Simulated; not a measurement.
ZnO

The calculation's input:

```
crystal:
  lattice:
    - [3.25, 0.0, 0.0]
    - [-1.625, 2.8145825623, 0.0]
    - [0.0, 0.0, 5.1809892142]
  atoms:
    - { symbol: Zn, position: [0.3333333333, 0.6666666667, -0.0011080962] }
    - { symbol: Zn, position: [0.6666666667, 0.3333333333, 0.4988919038] }
    - { symbol: O, position: [0.3333333333, 0.6666666667, 0.3811080962] }
    - { symbol: O, position: [0.6666666667, 0.3333333333, 0.8811080962] }
scf:
  occupations: { method: fixed }
  n_extra_bands: 4
output:
  eigenvalues: true
  write_density: true
  write_potential: true
  elf: true
  volumetric_format: npy
kpoints:
  mp_grid: { grid: [6, 6, 4] }
hamiltonian:
  xc: hse06
```

Run with:

```sh
dft run input.yaml --threads 4 --pin off --max-ram 11264MiB --backend cpu --events-out ev --progress --plain --runs-dir out
```

Below, planes, directions and counts refer to the conventional cell (a = 3.25 Å, b = 3.25 Å, c = 5.18 Å, α = 90.00°, β = 90.00°, γ = 120.00°).

Space group P6₃mc; a generated structure, not necessarily the stable one.

All numbers below come from an electronic-structure code, DFT HSE06, scalar-relativistic, plane waves, PAW.

Predict the valence pseudo-density and electron localisation function between the atoms.

Zn–O (1.98 Å): the density is about 0.61 e/Å³ at the midpoint; the ELF peaks at about 0.85 in the valence shell of O, 0.6 Å from its nucleus, and is about 0.25 at the midpoint: no localised pair shows between them.

Metal or insulator at this level of theory?

It is gapped, with a Kohn–Sham gap of 2.5 eV on the k-point mesh (the band edges may lie off the mesh, which would make the gap smaller).

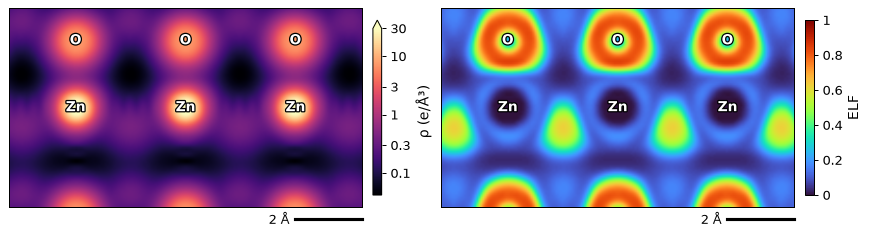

Computed valence pseudo-density and electron localisation function on the (010) plane of the conventional cell, in this order. Atoms just off the plane (Zn, 0.9 Å away and O, 0.9 Å away) can leave unmarked features too.

Run time: the HSE06 single point behind this (4 atoms in its input) needed 9.4 s (wall time) on 4 threads of Arm Neoverse V1, with a peak memory of 1.4 GiB. The host was shared with other jobs. The program was a development build.
